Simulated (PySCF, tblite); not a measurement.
**C2H3FO2, a complex of two parts: NMR shifts, interaction energy, infrared bands, spin-spin couplings and core binding energies**

Aim: the NMR shifts, interaction energy, infrared bands, spin-spin couplings and core binding energies of `CF` with `O=C=O`.

Programs: tblite 0.8.0 and PySCF 2.14.0. All values are calculated, for the isolated system unless a continuum is named. Atoms count from 0, parts from 1.

## 1. Starting point

8 atoms, charge 0, multiplicity 1; geometry: rigid parts in contact. Parts: 1 = atoms 0–4, `CF`, charge 0; 2 = atoms 5–7, `O=C=O`, charge 0.

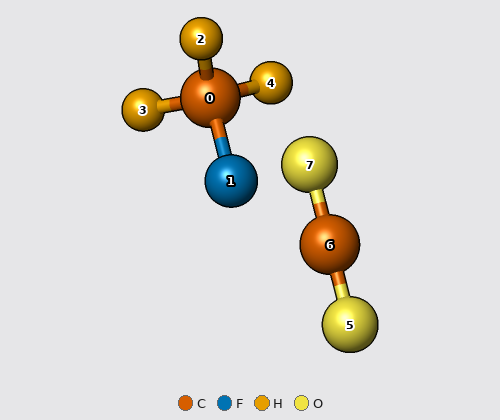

The starting geometry (carbon orange, fluorine blue, hydrogen amber, oxygen yellow), atoms numbered.

## 2. Bringing the parts together with GFN2-xTB

The job: settings as JSON, then the geometry in Å.

```
{"job": {"kind": "dock", "xc": "GFN2-xTB", "basis": "xTB"}, "charge": 0, "multiplicity": 1, "parts": [{"atoms": "0-4", "charge": 0, "multiplicity": 1}, {"atoms": "5-7", "charge": 0, "multiplicity": 1}]}
C     -0.068853     0.011600    -0.001424
F      1.276096    -0.215071     0.026924
H     -0.423131     0.074788     1.028058
H     -0.541285    -0.821008    -0.523735
H     -0.242826     0.949692    -0.529823
O      4.691333     0.244130     1.260299
C      3.633914     0.388639     1.671196
O      2.576460     0.533256     2.081960
```

Method: GFN2-xTB search for minima from random contacts, gas phase.

Command:

```console
$ OMP_NUM_THREADS=1 python cluster_run.py task.json out
```

One launch serves the whole session: the jobs run in the order shown.

The log of the run:

```text
step      E/eV     max force
  0    -508.92792    0.290
  1    -508.92922    0.535
  2    -508.93475    0.212
  3    -508.93747    0.231
  4    -508.93987    0.312
  5    -508.94675    0.381
  6    -508.95583    0.334
  7    -508.96243    0.298
  8    -508.96601    0.182
  9    -508.96835    0.127
 10    -508.96972    0.156
 11    -508.97062    0.131
 12    -508.97100    0.062
 13    -508.97111    0.045
 14    -508.97116    0.031
 15    -508.97123    0.039
 16    -508.97131    0.032
 17    -508.97140    0.031
 18    -508.97152    0.051
 19    -508.97176    0.076
 20    -508.97231    0.126
 21    -508.97355    0.223
 22    -508.97605    0.344
 23    -508.97994    0.371
 24    -508.98347    0.190
 25    -508.98591    0.111
 26    -508.98633    0.163
 27    -508.98705    0.092
 28    -508.98758    0.077
 29    -508.98764    0.035
 30    -508.98767    0.018
 31    -508.98770    0.026
 32    -508.98773    0.030
 33    -508.98775    0.037
 34    -508.98778    0.024
 35    -508.98784    0.037
 36    -508.98796    0.084
 37    -508.98820    0.147
 38    -508.98869    0.229
 39    -508.98931    0.232
 40    -508.98992    0.147
 41    -508.99017    0.045
 42    -508.99022    0.046
 43    -508.99024    0.017
 44    -508.99025    0.005

distinct minima (kcal/mol above the one taken): 0.00 0.98 1.23
by PBE0-D3(BJ)/def2-SVP single points: 0.00 2.64 2.85
binding energy -2.028 kcal/mol
```

Relaxation path: (not every step is listed)

| step | energy from step 0 (eV) | largest force (eV/Å) |
| --- | --- | --- |
| 0 | 0.0000 | 0.2895 |
| 1 | -0.0013 | 0.5350 |
| 2 | -0.0068 | 0.2115 |
| 3 | -0.0096 | 0.2314 |
| 4 | -0.0120 | 0.3116 |
| 5 | -0.0188 | 0.3810 |
| 6 | -0.0279 | 0.3347 |
| 7 | -0.0345 | 0.2980 |
| 8 | -0.0381 | 0.1826 |
| 11 | -0.0427 | 0.1311 |
| 14 | -0.0432 | 0.0303 |
| 17 | -0.0435 | 0.0308 |
| 20 | -0.0444 | 0.1251 |
| 23 | -0.0520 | 0.3711 |
| 26 | -0.0584 | 0.1631 |
| 29 | -0.0597 | 0.0347 |
| 32 | -0.0598 | 0.0302 |
| 35 | -0.0599 | 0.0377 |
| 38 | -0.0608 | 0.2289 |
| 39 | -0.0614 | 0.2330 |
| 40 | -0.0620 | 0.1465 |
| 41 | -0.0623 | 0.0447 |
| 42 | -0.0623 | 0.0465 |
| 43 | -0.0623 | 0.0177 |
| 44 | -0.0623 | 0.0051 |

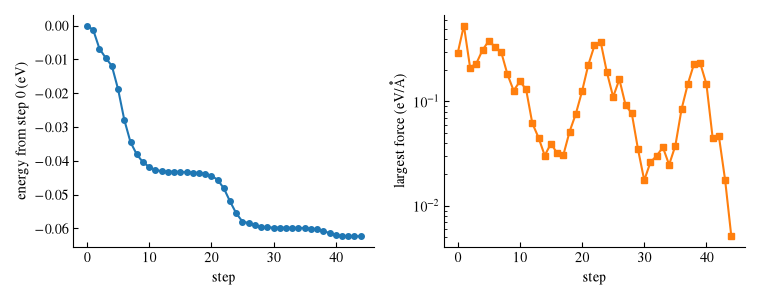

Energy and largest force along the relaxation.

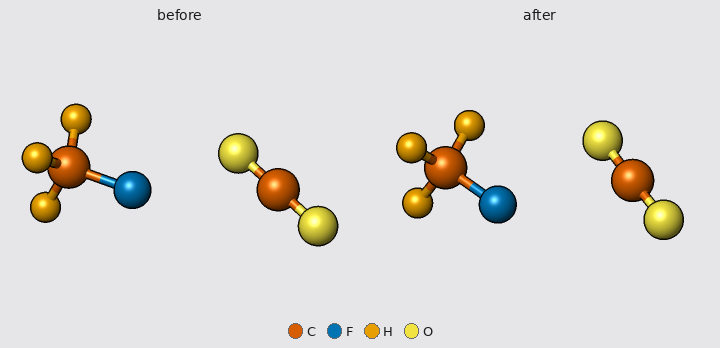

Before and after, at one scale.

Distances of close pairs at the start and the end, largest changes first:

| bond | before (Å) | after (Å) | change (Å) |
| --- | --- | --- | --- |
| C0–F1 | 1.364 | 1.368 | +0.003 |
| C6–O7 | 1.144 | 1.145 | +0.001 |
| O5–C6 | 1.144 | 1.142 | -0.001 |
| C0–H2 | 1.091 | 1.090 | -0.001 |
| C0–H4 | 1.091 | 1.090 | -0.000 |
| C0–H3 | 1.091 | 1.090 | -0.000 |

Contacts between the parts in the structure taken on (a selection, picked against the atoms' radii; other short pairs can be missing):

| atoms | distance (Å) | kind (by distance and angle) | angle (°) |
| --- | --- | --- | --- |
| F1···C6 | 2.86 | inside the van der Waals sum | – |

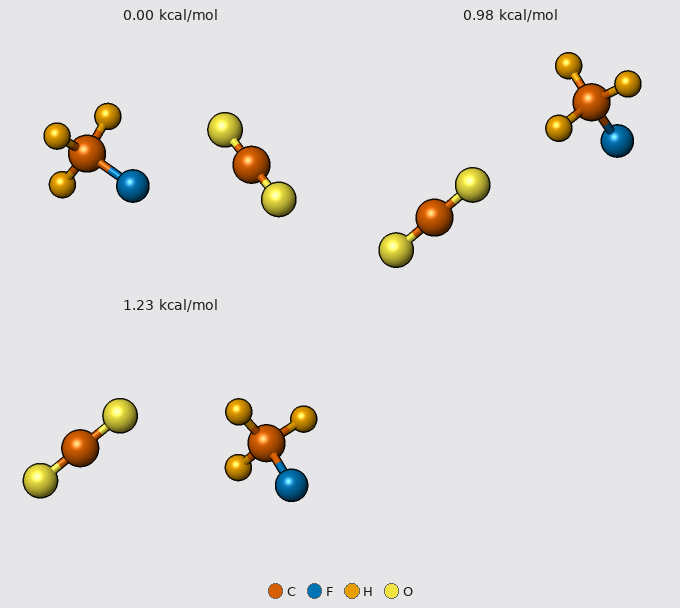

The minima found from 6 starts, with xTB energies counted from the lowest.

## 3. Geometry optimisation at PBE0-D3(BJ)/def2-SVPD

The job: settings as JSON, then the geometry in Å.

```
{"job": {"xc": "PBE0", "basis": "def2-SVPD", "d3": "d3bj", "grid": 2, "kind": "geom", "shake": 0.01}, "charge": 0, "multiplicity": 1, "parts": [{"atoms": "0-4", "charge": 0, "multiplicity": 1}, {"atoms": "5-7", "charge": 0, "multiplicity": 1}]}
C      0.128271    -0.006333     0.021609
F      1.393580    -0.247825    -0.350115
H      0.059483     0.111332     1.094325
H     -0.479117    -0.809189    -0.323563
H     -0.196171     0.943893    -0.473220
O      4.284287     0.157211     1.075037
C      3.345909     0.374762     1.667821
O      2.411540     0.613621     2.273661
```

The log of the run:

```text
step   0  E = -327.75478167  max force = 0.056496
step   1  E = -327.76024636  max force = 0.005609
step   2  E = -327.76031009  max force = 0.000510
step   3  E = -327.76031733  max force = 0.000356
optimisation converged
```

Run time: 17 s. Hardware: 1 thread of AMD EPYC 7R43, shared host; peak memory 0.58 GiB.

Relaxation path:

| step | energy from step 0 (eV) | largest force component (eV/Å) |
| --- | --- | --- |
| 0 | 0.0000 | 2.9051 |
| 1 | -0.1487 | 0.2884 |
| 2 | -0.1504 | 0.0262 |
| 3 | -0.1506 | 0.0183 |

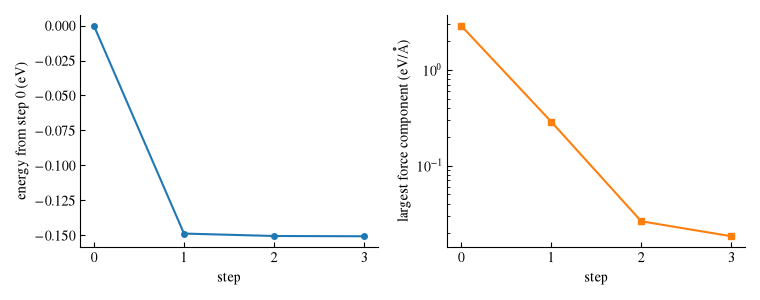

Energy and force, step by step.

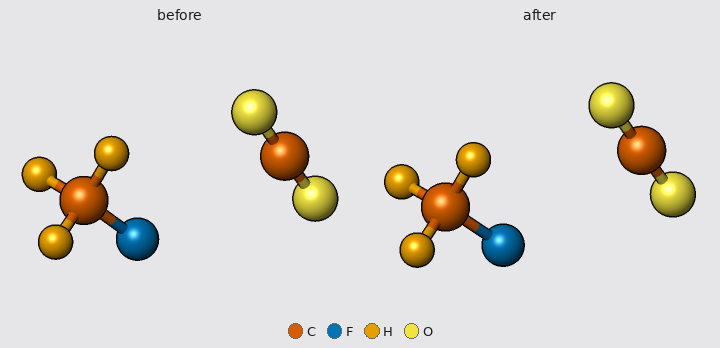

Before and after, at one scale.

Distances of close pairs at the start and the end, largest changes first:

| bond | before (Å) | after (Å) | change (Å) |
| --- | --- | --- | --- |
| C0–F1 | 1.341 | 1.382 | +0.041 |
| C0–H3 | 1.064 | 1.099 | +0.035 |
| O5–C6 | 1.131 | 1.158 | +0.027 |
| C6–O7 | 1.139 | 1.161 | +0.022 |
| C0–H4 | 1.119 | 1.099 | -0.020 |
| C0–H2 | 1.081 | 1.098 | +0.017 |

The next job starts from the end point, and lists it.

| at the end point | value |
| --- | --- |
| point group (found at 0.08 Å tolerance) | C1 |
| rotational constants (GHz, main isotopes) | 9.639, 2.439, 1.973 |
| dipole moment (D) | 1.89 |

Contacts at the end point (a selection, picked against the atoms' radii; other short pairs can be missing):

| atoms | distance (Å) | kind (by distance and angle) | angle (°) |
| --- | --- | --- | --- |
| F1···C6 | 2.87 | inside the van der Waals sum | – |

Against the parts relaxed at this level the binding energy is -2.43 kcal/mol, without counterpoise.

## 4. Shielding tensors: PBE0/pcSseg-2

The job: settings as JSON, then the geometry in Å.

```
{"job": {"kind": "nmr", "xc": "PBE0", "basis": "pcSseg-2"}, "charge": 0, "multiplicity": 1, "parts": [{"atoms": "0-4", "charge": 0, "multiplicity": 1}, {"atoms": "5-7", "charge": 0, "multiplicity": 1}]}
C      0.157989    -0.096228    -0.029384
F      1.475358    -0.351323    -0.358103
H      0.082728     0.012031     1.060887
H     -0.460810    -0.936170    -0.374161
H     -0.155405     0.834123    -0.523964
O      4.261453     0.259310     1.069536
C      3.305174     0.493780     1.679514
O      2.360437     0.737038     2.308992
```

Method: GIAO PBE0/pcSseg-2 NMR shielding, non-relativistic, gas phase.

The log of the run:

```text
coarse grid: 7296 points
cycle   1  E = -327.9756906422  dE =  6.300e-01  |g| = 9.359e-01  |ddm| = 1.918e+00
cycle   2  E = -327.7198023617  dE =  2.559e-01  |g| = 1.568e+00  |ddm| = 9.813e-01
cycle   3  E = -328.1246245820  dE = -4.048e-01  |g| = 6.262e-02  |ddm| = 6.481e-01
cycle   4  E = -328.1246870384  dE = -6.246e-05  |g| = 6.046e-02  |ddm| = 5.191e-02
cycle   5  E = -328.1252537688  dE = -5.667e-04  |g| = 1.774e-02  |ddm| = 2.621e-02
cycle   6  E = -328.1253053789  dE = -5.161e-05  |g| = 6.456e-03  |ddm| = 9.203e-03
cycle   7  E = -328.1253117845  dE = -6.406e-06  |g| = 1.177e-03  |ddm| = 2.618e-03
final grid: 72552 points
cycle   8  E = -328.1211047671  dE = -5.355e-05  |g| = 1.063e-02  |ddm| = 2.786e-02
cycle   9  E = -328.1210758899  dE =  2.888e-05  |g| = 1.696e-02  |ddm| = 1.021e-02
cycle  10  E = -328.1211239406  dE = -4.805e-05  |g| = 1.039e-03  |ddm| = 6.550e-03
cycle  11  E = -328.1211241570  dE = -2.164e-07  |g| = 2.831e-04  |ddm| = 6.343e-04
cycle  12  E = -328.1211241672  dE = -1.019e-08  |g| = 1.742e-04  |ddm| = 1.608e-04
cycle  13  E = -328.1211241720  dE = -4.802e-09  |g| = 5.030e-05  |ddm| = 7.826e-05
cycle  14  E = -328.1211241724  dE = -3.970e-10  |g| = 1.802e-05  |ddm| = 2.311e-05
converged SCF energy = -328.1211241724

GIAO shielding tensors (ppm)
atom      isotropic    diamagn.    paramagn.     s11        s22        s33       span
  0 C      108.481     242.851    -134.370     71.617     73.024    180.802    109.185
  1 F      462.959     470.797      -7.839    416.323    481.819    490.734     74.411
  2 H       26.813      31.766      -4.952     23.293     26.164     30.983      7.690
  3 H       26.966      30.688      -3.721     24.035     24.745     32.119      8.084
  4 H       26.990      31.145      -4.156     24.327     24.555     32.087      7.760
  5 O      208.772     391.345    -182.572    106.024    109.503    410.790    304.766
  6 C       51.253     265.226    -213.973    -66.610    -63.969    284.338    350.948
  7 O      213.452     392.757    -179.305    115.369    117.728    407.259    291.891

== part 1 alone, relaxed ==
coarse grid: 4032 points
cycle   1  E = -139.6264687466  dE = -4.082e-03  |g| = 4.241e-01  |ddm| = 1.243e+00
cycle   2  E = -139.5978196245  dE =  2.865e-02  |g| = 6.269e-01  |ddm| = 4.411e-01
cycle   3  E = -139.6542762499  dE = -5.646e-02  |g| = 3.352e-02  |ddm| = 2.529e-01
cycle   4  E = -139.6544354948  dE = -1.592e-04  |g| = 1.055e-02  |ddm| = 1.624e-02
cycle   5  E = -139.6544586435  dE = -2.315e-05  |g| = 3.643e-03  |ddm| = 7.310e-03
cycle   6  E = -139.6544613769  dE = -2.733e-06  |g| = 1.909e-04  |ddm| = 1.855e-03
final grid: 38928 points
cycle   7  E = -139.6543049679  dE = -4.290e-05  |g| = 5.133e-03  |ddm| = 1.568e-02
cycle   8  E = -139.6543028571  dE =  2.111e-06  |g| = 6.378e-03  |ddm| = 4.967e-03
cycle   9  E = -139.6543105724  dE = -7.715e-06  |g| = 7.832e-04  |ddm| = 2.605e-03
cycle  10  E = -139.6543106598  dE = -8.737e-08  |g| = 2.339e-04  |ddm| = 4.398e-04
cycle  11  E = -139.6543106680  dE = -8.219e-09  |g| = 2.095e-05  |ddm| = 9.762e-05
cycle  12  E = -139.6543106681  dE = -5.053e-11  |g| = 1.309e-06  |ddm| = 8.315e-06
converged SCF energy = -139.6543106681

GIAO shielding tensors (ppm)
atom      isotropic    diamagn.    paramagn.     s11        s22        s33       span
  0 C      109.422     238.795    -129.373     73.773     73.778    180.717    106.944
  1 F      465.780     466.143      -0.364    420.110    488.607    488.623     68.514
  2 H       27.009      28.555      -1.547     24.273     25.028     31.726      7.453
  3 H       27.009      28.557      -1.548     24.272     25.028     31.726      7.454
  4 H       27.009      28.554      -1.545     24.273     25.028     31.726      7.453

== part 2 alone, relaxed ==
coarse grid: 3264 points
cycle   1  E = -188.3429340304  dE =  6.334e-01  |g| = 8.454e-01  |ddm| = 1.477e+00
cycle   2  E = -188.1061033193  dE =  2.368e-01  |g| = 1.464e+00  |ddm| = 8.972e-01
cycle   3  E = -188.4686985139  dE = -3.626e-01  |g| = 2.590e-02  |ddm| = 6.034e-01
cycle   4  E = -188.4687970051  dE = -9.849e-05  |g| = 1.108e-02  |ddm| = 2.344e-02
cycle   5  E = -188.4688209861  dE = -2.398e-05  |g| = 1.885e-03  |ddm| = 8.353e-03
cycle   6  E = -188.4688214702  dE = -4.841e-07  |g| = 1.963e-04  |ddm| = 6.869e-04
final grid: 33624 points
cycle   7  E = -188.4643862240  dE = -9.634e-06  |g| = 9.432e-03  |ddm| = 2.283e-02
cycle   8  E = -188.4643595467  dE =  2.668e-05  |g| = 1.582e-02  |ddm| = 9.043e-03
cycle   9  E = -188.4644007204  dE = -4.117e-05  |g| = 2.685e-04  |ddm| = 5.922e-03
cycle  10  E = -188.4644007314  dE = -1.109e-08  |g| = 1.070e-04  |ddm| = 1.813e-04
cycle  11  E = -188.4644007320  dE = -5.838e-10  |g| = 9.175e-05  |ddm| = 7.179e-05
cycle  12  E = -188.4644007336  dE = -1.538e-09  |g| = 2.758e-06  |ddm| = 3.616e-05
cycle  13  E = -188.4644007336  dE = -3.411e-13  |g| = 3.900e-07  |ddm| = 1.869e-06
converged SCF energy = -188.4644007336

GIAO shielding tensors (ppm)
atom      isotropic    diamagn.    paramagn.     s11        s22        s33       span
  0 O      212.676     392.324    -179.648    111.780    111.781    414.467    302.688
  1 C       51.475     266.407    -214.932    -65.563    -65.563    285.550    351.113
  2 O      212.674     392.324    -179.650    111.777    111.777    414.467    302.691
```

Run time: 20 s. Hardware: 1 thread of AMD EPYC 7R43, shared host; peak memory 0.79 GiB.

No reference compound was run at this level, so shieldings alone are listed.

| atoms | environment | σ (ppm) |
| --- | --- | --- |
| C6 | carbon bonded to 2 O | 51.3 |
| C0 | carbon bonded to F, 3 H | 108.5 |
| H2 | hydrogen on a carbon bonded to F | 26.81 |
| H3 | hydrogen on a carbon bonded to F | 26.97 |
| H4 | hydrogen on a carbon bonded to F | 26.99 |
| F1 | fluorine bonded to C | 463.0 |
| O5 | oxygen bonded to C | 208.8 |
| O7 | oxygen bonded to C | 213.5 |

The run also stored atomic charges by several schemes (e):

| atoms | Mulliken | IAO | Hirshfeld | ESP fit |
| --- | --- | --- | --- | --- |
| C0 | 0.21 | -0.11 | -0.02 | -0.13 |
| F1 | -0.32 | -0.34 | -0.12 | -0.19 |
| O5 | -0.26 | -0.35 | -0.17 | -0.37 |
| C6 | 0.55 | 0.72 | 0.33 | 0.73 |
| O7 | -0.29 | -0.37 | -0.17 | -0.37 |

IAO charges:

| atom | value (e) |
| --- | --- |
| C0 | -0.11 |
| F1 | -0.34 |
| H2 | 0.15 |
| H3 | 0.15 |
| H4 | 0.15 |
| O5 | -0.35 |
| C6 | 0.72 |
| O7 | -0.37 |

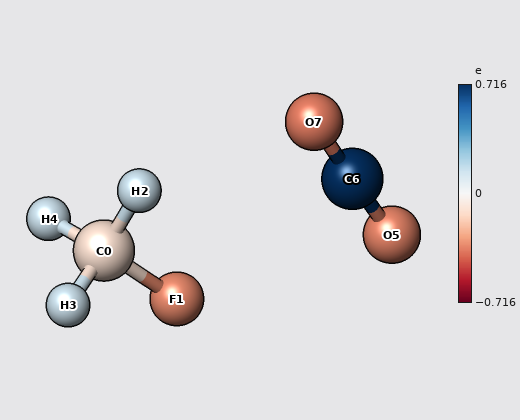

IAO charges, as colours on the atoms.

Mayer bond orders: C0–F1 0.87, O5–C6 2.12, C6–O7 2.07.

Against the parts alone, each relaxed by itself:

| atom | σ alone (ppm) | σ in the cluster | shift on binding (ppm) |
| --- | --- | --- | --- |
| O5 | 212.68 | 208.77 | +3.90 |
| F1 | 465.78 | 462.96 | +2.82 |
| C0 | 109.42 | 108.48 | +0.94 |
| O7 | 212.67 | 213.45 | -0.78 |
| C6 | 51.47 | 51.25 | +0.22 |
| H2 | 27.01 | 26.81 | +0.20 |
| H3 | 27.01 | 26.97 | +0.04 |
| H4 | 27.01 | 26.99 | +0.02 |

[end of part 1 of 3]
